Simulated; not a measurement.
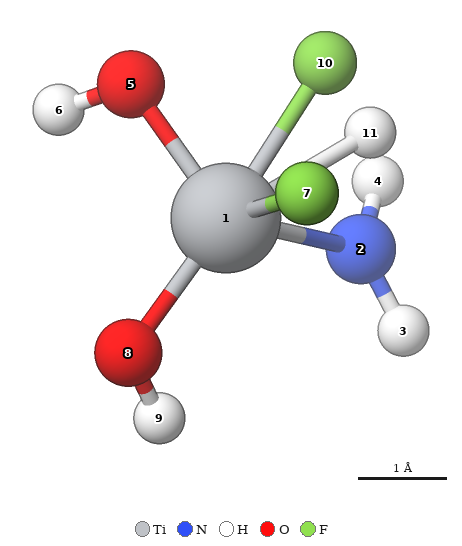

Figure 1. The starting structure (ball-and-stick view, seen at a tilt; atoms are numbered from 1 in the order of the input). Sticks mark near contacts. Bond lengths as drawn: F–Ti 1.83 to 2.13 Å, H–N 1.06 Å, H–O 1.01 Å, H–Ti 2.28 Å, N–Ti 2.41 Å and O–Ti 1.92 Å.

Geometry relaxation, with input and output: TiNH₅O₂F₂ (part 1 of 2)

TiNH₅O₂F₂, computed with RHF/def2-SVP.

The input holds or restrains some coordinates. It belongs to a series of runs on one base structure; here: pulled along the bonds that form and break, towards end B. Figures and captions count atoms from 1; the log counts them from 0 in places.

## The input
```yaml
crystal:
  periodic: [false, false, false]
  atoms:
    - { symbol: Ti, position_ang: [0.0, 0.0, 0.0] }
    - { symbol: "N", position_ang: [0.0, 0.0, 2.41] }
    - { symbol: H, position_ang: [-0.877, -0.2713, 2.94] }
    - { symbol: H, position_ang: [0.877, 0.2713, 2.94] }
    - { symbol: O, position_ang: [1.8106, 0.0, -0.6394] }
    - { symbol: H, position_ang: [2.1269, -0.9521, -0.756] }
    - { symbol: F, position_ang: [-0.8619, 1.4933, -0.6094] }
    - { symbol: O, position_ang: [-0.9043, -1.5667, -0.6394] }
    - { symbol: H, position_ang: [-1.359, -2.0324, 0.133] }
    - { symbol: F, position_ang: [1.1171, 1.6846, 0.6716] }
    - { symbol: H, position_ang: [0.7449, 1.1233, 1.8426] }
basis:
  gaussian: { orbitals: def2-SVP }
hamiltonian:
  xc: hf
relax:
  f_tol: 0.15
  max_steps: 25
  restrain:
    - { distance: [0, 9], at: 1.83, k: 30.0 }
    - { distance: [10, 1], at: 1.06, k: 30.0 }
    - { distance: [0, 1], at: 3.26, k: 30.0 }
    - { distance: [10, 9], at: 2.12, k: 30.0 }
```

Machine: 2 threads of Intel Xeon (Granite Rapids), 32 GiB of memory available, shared host.

Launched with:
```bash
dft run input.yaml --threads 2 --pin off --max-ram 3072MiB --backend cpu --events-out ev --progress --plain --runs-dir out
```

## What the program printed
```
The last accepted step is kept in [file] (removed where the run ends without a failure and the disk answers)
Engine: dft, x86_64-unknown-linux-gnu
Functional definition: HF
  exchange = exact_x
  correlation = 0
1398 factors; integrals over basis functions are off by at most 3.2e-4 eV
mean field evaluation 1: about -34107.7227 eV, gradient 7.8e1 eV
mean field evaluation 2: about -34107.8504 eV, gradient 7.8e1 eV
mean field evaluation 4: about -34120.9042 eV, gradient 1.3e1 eV
mean field evaluation 8: about -34121.3113 eV, gradient 6.2e-1 eV
mean field evaluation 16: about -34121.3499 eV, gradient 3.6e-4 eV
mean field -34121.34994798 eV, -1253.9364823065 hartree, gradient 2.1e-5 eV, S^2 0.000000; 0 other end points of the search recorded, 0 dependent functions left out
the calculation of the forces begins
reference -34121.34994798 eV, -1253.9364823065 hartree; 34, 34 occupied and 92, 92 virtual orbitals, 1398 factors
relax step   1: F+E_penalty+E_count = -34121.34994798 eV  Δ(F+E_penalty+E_count) = +0.000e0 eV  max|allowed force component| = 4.813e0 eV/Å  E_restraint = 23.48985409 eV  max|allowed force component, restraints' pulls added| = 2.400e1 eV/Å  Δτ_max = 0.0000 Å  (47 SCF iters, accepted)
  distance Ti 0 - F 9 = 2.1300 Å
  distance H 10 - N 1 = 1.4624 Å
  distance Ti 0 - N 1 = 2.4100 Å
  distance H 10 - F 9 = 1.3509 Å
these checks for a lower state are left out or cut short: starts, cluster_reference, orbital_swaps, neighbouring_geometries, increment
1398 factors; integrals over basis functions are off by at most 3.4e-4 eV
mean field -34121.87455955 eV, -1253.9557614263 hartree, gradient 1.8e-5 eV, S^2 0.000000; 0 other end points of the search recorded, 0 dependent functions left out
[... from here on the field's lines of each further geometry are left out, up to the last ...]
relax step   2: F+E_penalty+E_count = -34121.87455955 eV  Δ(F+E_penalty+E_count) = -5.246e-1 eV  max|allowed force component| = 5.078e0 eV/Å  E_restraint = 10.21771459 eV  max|allowed force component, restraints' pulls added| = 1.626e1 eV/Å  Δτ_max = 0.1949 Å  (51 SCF iters, accepted)
relax step   3: F+E_penalty+E_count = -34122.78546350 eV  Δ(F+E_penalty+E_count) = -9.109e-1 eV  max|allowed force component| = 4.664e0 eV/Å  E_restraint = 3.22098199 eV  max|allowed force component, restraints' pulls added| = 7.518e0 eV/Å  Δτ_max = 0.1948 Å  (43 SCF iters, accepted)
relax step   4: F+E_penalty+E_count = -34124.19284128 eV  Δ(F+E_penalty+E_count) = -1.407e0 eV  max|allowed force component| = 4.799e0 eV/Å  E_restraint = 0.41954373 eV  max|allowed force component, restraints' pulls added| = 4.296e0 eV/Å  Δτ_max = 0.1945 Å  (43 SCF iters, accepted)
relax step   5: F+E_penalty+E_count = -34125.64004030 eV  Δ(F+E_penalty+E_count) = -1.447e0 eV  max|allowed force component| = 3.459e0 eV/Å  E_restraint = 0.04169322 eV  max|allowed force component, restraints' pulls added| = 1.911e0 eV/Å  Δτ_max = 0.1947 Å  (50 SCF iters, accepted)
relax step   6: F+E_penalty+E_count = -34126.51528687 eV  Δ(F+E_penalty+E_count) = -8.752e-1 eV  max|allowed force component| = 1.988e0 eV/Å  E_restraint = 0.02500052 eV  max|allowed force component, restraints' pulls added| = 1.413e0 eV/Å  Δτ_max = 0.1960 Å  (42 SCF iters, accepted)
relax step   7: F+E_penalty+E_count = -34126.91687491 eV  Δ(F+E_penalty+E_count) = -4.016e-1 eV  max|allowed force component| = 1.600e0 eV/Å  E_restraint = 0.02156244 eV  max|allowed force component, restraints' pulls added| = 1.109e0 eV/Å  Δτ_max = 0.2000 Å  (41 SCF iters, accepted)
relax step   8: F+E_penalty+E_count = -34127.19307365 eV  Δ(F+E_penalty+E_count) = -2.762e-1 eV  max|allowed force component| = 1.362e0 eV/Å  E_restraint = 0.01960364 eV  max|allowed force component, restraints' pulls added| = 6.480e-1 eV/Å  Δτ_max = 0.1950 Å  (41 SCF iters, accepted)
relax step   9: F+E_penalty+E_count = -34127.36586837 eV  Δ(F+E_penalty+E_count) = -1.728e-1 eV  max|allowed force component| = 1.068e0 eV/Å  E_restraint = 0.03147300 eV  max|allowed force component, restraints' pulls added| = 3.935e-1 eV/Å  Δτ_max = 0.1950 Å  (41 SCF iters, accepted)
relax step  10: F+E_penalty+E_count = -34127.41236638 eV  Δ(F+E_penalty+E_count) = -4.650e-2 eV  max|allowed force component| = 1.022e0 eV/Å  E_restraint = 0.03019111 eV  max|allowed force component, restraints' pulls added| = 2.579e-1 eV/Å  Δτ_max = 0.1908 Å  (40 SCF iters, accepted)
relax step  11: F+E_penalty+E_count = -34127.47380804 eV  Δ(F+E_penalty+E_count) = -6.144e-2 eV  max|allowed force component| = 1.017e0 eV/Å  E_restraint = 0.03209388 eV  max|allowed force component, restraints' pulls added| = 2.291e-1 eV/Å  Δτ_max = 0.1998 Å  (40 SCF iters, accepted)
relax step  12: F+E_penalty+E_count = -34127.52137871 eV  Δ(F+E_penalty+E_count) = -4.757e-2 eV  max|allowed force component| = 1.037e0 eV/Å  E_restraint = 0.03255604 eV  max|allowed force component, restraints' pulls added| = 3.402e-1 eV/Å  Δτ_max = 0.1999 Å  (40 SCF iters, accepted)
relax step  13: F+E_penalty+E_count = -34127.57387709 eV  Δ(F+E_penalty+E_count) = -5.250e-2 eV  max|allowed force component| = 1.038e0 eV/Å  E_restraint = 0.03447492 eV  max|allowed force component, restraints' pulls added| = 2.445e-1 eV/Å  Δτ_max = 0.1951 Å  (40 SCF iters, accepted)
relax step  14: F+E_penalty+E_count = -34127.60958889 eV  Δ(F+E_penalty+E_count) = -3.571e-2 eV  max|allowed force component| = 9.983e-1 eV/Å  E_restraint = 0.03696010 eV  max|allowed force component, restraints' pulls added| = 7.624e-1 eV/Å  Δτ_max = 0.1949 Å  (40 SCF iters, accepted)
relax step  15: F+E_penalty+E_count = -34127.62179013 eV  Δ(F+E_penalty+E_count) = -1.220e-2 eV  max|allowed force component| = 9.840e-1 eV/Å  E_restraint = 0.03686850 eV  max|allowed force component, restraints' pulls added| = 4.711e-1 eV/Å  Δτ_max = 0.0623 Å  (42 SCF iters, accepted)
relax step  16: F+E_penalty+E_count = -34127.63768239 eV  Δ(F+E_penalty+E_count) = -1.589e-2 eV  max|allowed force component| = 9.888e-1 eV/Å  E_restraint = 0.03942523 eV  max|allowed force component, restraints' pulls added| = 3.348e-1 eV/Å  Δτ_max = 0.1217 Å  (42 SCF iters, accepted)
relax step  17: F+E_penalty+E_count = -34127.65590305 eV  Δ(F+E_penalty+E_count) = -1.822e-2 eV  max|allowed force component| = 9.661e-1 eV/Å  E_restraint = 0.03805565 eV  max|allowed force component, restraints' pulls added| = 2.041e-1 eV/Å  Δτ_max = 0.2000 Å  (40 SCF iters, accepted)
relax step  18: F+E_penalty+E_count = -34127.66104293 eV  Δ(F+E_penalty+E_count) = -5.140e-3 eV  max|allowed force component| = 9.053e-1 eV/Å  E_restraint = 0.05770445 eV  max|allowed force component, restraints' pulls added| = 8.790e-1 eV/Å  Δτ_max = 0.1950 Å  (42 SCF iters, rejected (line search))
relax step  19: F+E_penalty+E_count = -34127.65993231 eV  Δ(F+E_penalty+E_count) = -4.029e-3 eV  max|allowed force component| = 9.584e-1 eV/Å  E_restraint = 0.03449947 eV  max|allowed force component, restraints' pulls added| = 2.690e-1 eV/Å  Δτ_max = 0.0930 Å  (42 SCF iters, accepted)
relax step  20: F+E_penalty+E_count = -34127.67341945 eV  Δ(F+E_penalty+E_count) = -1.349e-2 eV  max|allowed force component| = 9.693e-1 eV/Å  E_restraint = 0.03183657 eV  max|allowed force component, restraints' pulls added| = 2.131e-1 eV/Å  Δτ_max = 0.0970 Å  (43 SCF iters, accepted)
relax step  21: F+E_penalty+E_count = -34127.68651562 eV  Δ(F+E_penalty+E_count) = -1.310e-2 eV  max|allowed force component| = 9.548e-1 eV/Å  E_restraint = 0.02918552 eV  max|allowed force component, restraints' pulls added| = 1.092e-1 eV/Å  Δτ_max = 0.1500 Å  (41 SCF iters, accepted)
relax step  22: F+E_penalty+E_count = -34127.68732858 eV  Δ(F+E_penalty+E_count) = -8.130e-4 eV  max|allowed force component| = 9.848e-1 eV/Å  E_restraint = 0.03992780 eV  max|allowed force component, restraints' pulls added| = 7.164e-1 eV/Å  Δτ_max = 0.1991 Å  (42 SCF iters, rejected (line search))
relax step  23: F+E_penalty+E_count = -34127.68996457 eV  Δ(F+E_penalty+E_count) = -3.449e-3 eV  max|allowed force component| = 9.824e-1 eV/Å  E_restraint = 0.02800776 eV  max|allowed force component, restraints' pulls added| = 1.611e-1 eV/Å  Δτ_max = 0.0971 Å  (42 SCF iters, accepted)
the calculation of the forces begins
reference -34127.69235327 eV, -1254.1695614020 hartree; 34, 34 occupied and 92, 92 virtual orbitals, 1398 factors
relax step  24: F+E_penalty+E_count = -34127.69235327 eV  Δ(F+E_penalty+E_count) = -2.389e-3 eV  max|allowed force component| = 9.628e-1 eV/Å  E_restraint = 0.02799426 eV  max|allowed force component, restraints' pulls added| = 6.280e-2 eV/Å  Δτ_max = 0.0818 Å  (42 SCF iters, accepted)
```

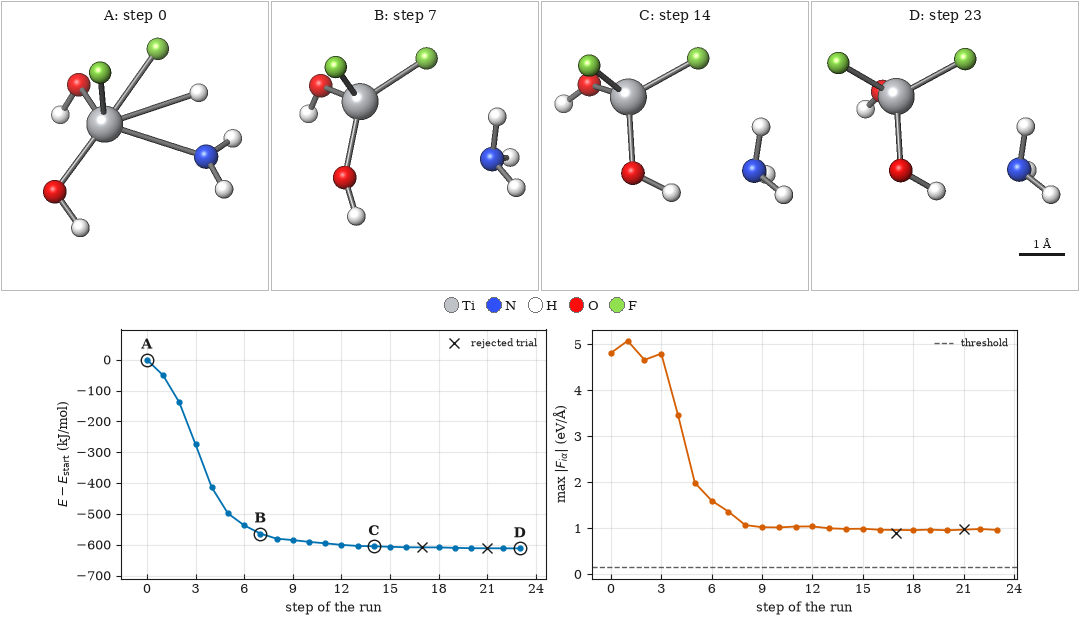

Figure 2. Frames of the restrained relaxation (ball-and-stick view, seen at a tilt) above the curves, on which the letters mark them (the first geometry is step 0 here and step 1 in the log).

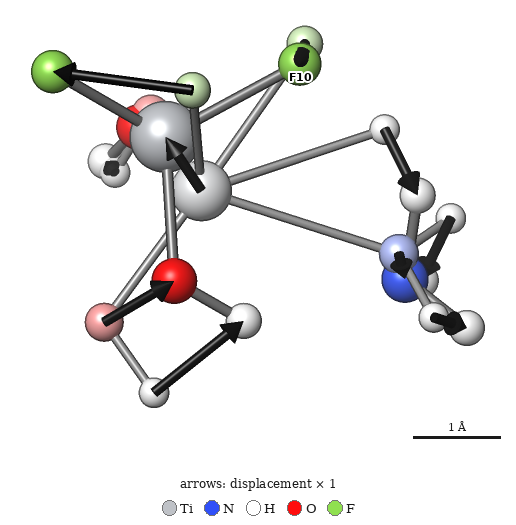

Figure 3. Start (faint) and end (solid) with the displacements as black arrows, at true length (ball-and-stick view, seen at a tilt). The two geometries are laid on each other by the best rigid fit. The atom that moves furthest after the best rigid fit is F7 (1.68 Å). Largest moves by element: F 1.68 Å, H 1.34 Å, O 0.98 Å, Ti 0.76 Å, N 0.35 Å. Distances before and after: Ti1–N2 2.410 → 3.267 Å, Ti1–H11 2.283 → 3.000 Å, N2–H11 1.462 → 1.029 Å, Ti1–F10 2.130 → 1.801 Å. New bonds form: N2–H11 (1.46 → 1.03 Å). Bonds break: Ti1–N2 (2.41 → 3.27 Å). Among the angles that change: O8–Ti1–F10 176.5° → 109.8°, O5–Ti1–F10 67.1° → 108.3°, Ti1–O5–H6 109.5° → 147.3°. The energy falls by 611.9 kJ/mol in 23 geometry steps. Largest force component: 4.8 eV/Å at the start, 0.96 eV/Å at the end. The line search rejected the trial steps at points 17, 21 (counted from 0) and went back. (Atoms are counted from 1 in the order of the input.)

```
  distance Ti 0 - F 9 = 1.8010 Å
  distance H 10 - N 1 = 1.0288 Å
  distance Ti 0 - N 1 = 3.2667 Å
  distance H 10 - F 9 = 2.1232 Å
1398 factors; integrals over basis functions are off by at most 7.6e-4 eV
mean field -34127.69235327 eV, -1254.1695614020 hartree, gradient 1.6e-5 eV, S^2 0.000000; 1 other end points of the search recorded, 0 dependent functions left out
the calculation of the forces begins
reference -34127.69235327 eV, -1254.1695614020 hartree; 34, 34 occupied and 92, 92 virtual orbitals, 1398 factors
Total energy: -34127.69235327 eV, -1254.1695614020 hartree
Atom 0 at     0.124023     0.447645    -0.594566 Å, force     0.081826     0.740743     0.340075 eV/Å
Atom 1 at     0.087152    -0.273407     2.591317 Å, force     0.107033     0.845293     0.056736 eV/Å
Atom 2 at    -0.500207    -0.333552     3.407250 Å, force     0.004745    -0.003264    -0.024165 eV/Å
Atom 3 at     0.985297    -0.644004     2.855981 Å, force    -0.008088     0.015755    -0.013774 eV/Å
Atom 4 at     1.709459    -0.286072    -0.762480 Å, force    -0.036640    -0.039573    -0.001288 eV/Å
Atom 5 at     2.208816    -1.069127    -0.931848 Å, force    -0.017628     0.056657     0.012805 eV/Å
Atom 6 at    -0.428386     1.031788    -2.141571 Å, force     0.017631    -0.022815     0.060521 eV/Å
Atom 7 at    -1.034067    -0.715287    -0.009580 Å, force     0.031230    -0.000593     0.055742 eV/Å
Atom 8 at    -0.950888    -0.951260     0.918135 Å, force    -0.012085     0.019443    -0.062802 eV/Å
Atom 9 at     0.253536     1.816219     0.569039 Å, force    -0.063643    -0.648849    -0.696007 eV/Å
Atom 10 at     0.219566     0.727056     2.391322 Å, force    -0.104381    -0.962798     0.272158 eV/Å
Dipole moment:     0.398232    -0.535895     0.725291 e Å
```

## Trajectory as extended XYZ (Å, eV, eV/Å), 24 frames, from step=1 to step=24
```
11
Properties=species:S:1:pos:R:3:forces:R:3 step=1 energy=-34121.34995
Ti    0.0000    0.0000    0.0000    2.4391   2.6860  -1.3327
N     0.0000    0.0000    2.4100    1.9130   1.2333  -2.6854
H    -0.8770   -0.2713    2.9400    2.2491   1.5540  -0.6116
H     0.8770    0.2713    2.9400   -1.8902  -2.0459   0.3115
O     1.8106    0.0000   -0.6394   -2.7463  -4.8131   0.3660
H     2.1269   -0.9521   -0.7560   -0.7386   2.6619  -0.1041
F    -0.8619    1.4933   -0.6094    0.3151  -3.2696   0.4857
O    -0.9043   -1.5667   -0.6394    0.4175   1.5806   4.0652
H    -1.3590   -2.0324    0.1330    1.1160   0.9674  -2.4578
F     1.1171    1.6846    0.6716   -1.3617  -1.4512   4.4060
H     0.7449    1.1233    1.8426   -1.7130   0.8966  -2.4429
11
Properties=species:S:1:pos:R:3:forces:R:3 step=2 energy=-34121.87456
Ti    0.0558    0.0635   -0.1756    2.2345   2.1784   0.8641
N     0.0323    0.0546    2.5224    2.2882   2.0226  -5.0779
H    -0.8579   -0.2520    2.9517    1.5410   1.8582   0.0459
H     0.8887    0.2542    2.9801    0.3562  -2.1975   2.6615
O     1.8052   -0.0338   -0.6515   -1.7257  -3.2571  -0.6137
H     2.1237   -0.9456   -0.7600   -0.2003   1.0145  -0.2993
F    -0.8770    1.4837   -0.6215   -0.4986  -1.8979  -0.6261
O    -0.8919   -1.5422   -0.6114    0.7402   1.7252   2.8100
H    -1.3496   -2.0227    0.1181    0.8131   0.7288  -1.7360
F     1.0986    1.6657    0.5726   -1.2705  -1.0171   2.0909
H     0.6464    1.0247    1.9680   -4.2782  -1.1582  -0.1194
11
Properties=species:S:1:pos:R:3:forces:R:3 step=3 energy=-34122.78546
Ti    0.1084    0.1268   -0.2902    0.9408   0.8098   2.0909
N     0.0639    0.0948    2.5980    1.1670   1.2037  -4.6638
H    -0.8422   -0.2240    2.9560    1.3493   1.7103   0.1812
H     0.9136    0.2206    3.0358    1.5667  -2.4431   3.6867
O     1.7975   -0.0644   -0.6718    0.0528  -2.0706  -1.3489
H     2.1243   -0.9468   -0.7660    0.2457  -0.3559  -0.4247
F    -0.8925    1.4714   -0.6412   -1.4586  -0.3830  -1.3121
O    -0.8754   -1.5124   -0.5830    1.1515   2.0532   1.8975
H    -1.3412   -2.0149    0.1013    0.5347   0.5008  -1.1008
F     1.0892    1.6571    0.4547   -1.2992  -0.7660   1.3471
H     0.5289    0.9418    2.0994   -4.2506  -0.2592  -0.3532
11
Properties=species:S:1:pos:R:3:forces:R:3 step=4 energy=-34124.19284
Ti    0.1594    0.1985   -0.4017   -0.4042  -0.1078   2.2425
N     0.0727    0.1119    2.7039    4.7992   1.1696  -2.7081
H    -0.8118   -0.1825    2.9884   -0.8437   0.3762   1.1108
H     0.9790    0.1183    3.1792   -1.5915  -1.7795   1.1697
O     1.8170   -0.1205   -0.7547    0.7644  -1.1982  -1.4820
H     2.1410   -0.9971   -0.7953    0.4068  -0.8621  -0.4128
F    -0.9564    1.4671   -0.7263   -1.3141   0.0107  -1.4156
O    -0.8232   -1.4374   -0.5386    1.2343   2.0204   1.2406
H    -1.3165   -1.9871    0.0734    0.4279   0.4487  -0.7019
F     1.0528    1.6352    0.3679   -1.0378  -0.4821   1.1625
H     0.3605    0.9436    2.1968   -2.4412   0.4041  -0.2057
```

The run behind this (11 atoms in its input) needed 43 s of wall time on 2 threads of Intel Xeon 6975P-C (Granite Rapids). The machine was shared, and the program was a development build.
